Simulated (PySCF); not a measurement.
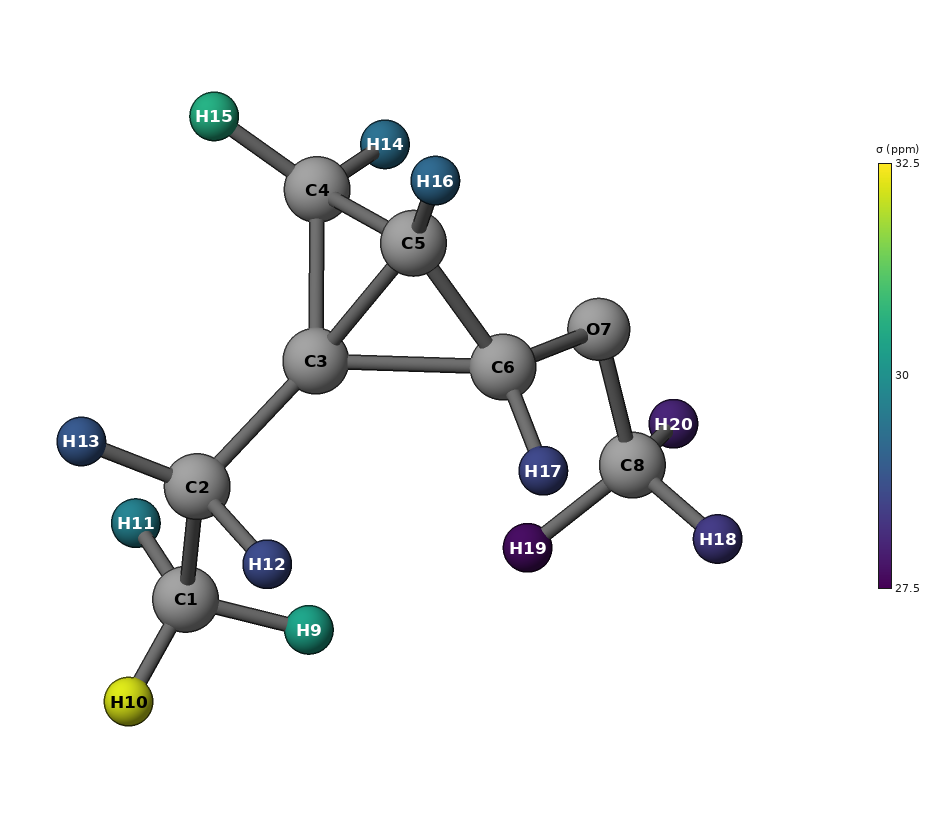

Atoms are coloured by their isotropic NMR shieldings (H only, the others grey). Geometry: a frame of a GFN2-xTB molecular-dynamics simulation, not a minimum. Properties computed with GIAO PBE0/pcSseg-1 NMR shielding, non-relativistic, gas phase (PySCF 2.14.0).

List the isotropic NMR shieldings of the H atoms.

| atom | σ (ppm) |
| --- | --- |
| H9 | 30.37 |
| H10 | 32.19 |
| H11 | 29.68 |
| H12 | 28.65 |
| H13 | 28.88 |
| H14 | 29.33 |
| H15 | 30.60 |
| H16 | 29.19 |
| H17 | 28.59 |
| H18 | 28.36 |
| H19 | 27.69 |
| H20 | 28.03 |

Cost: the PBE0/pcSseg-1 NMR shielding run behind this (20 atoms in its input) took 51 s (wall time) on one thread of Arm Neoverse N1, with a peak memory of 0.89 GiB. The host was shared with other jobs.
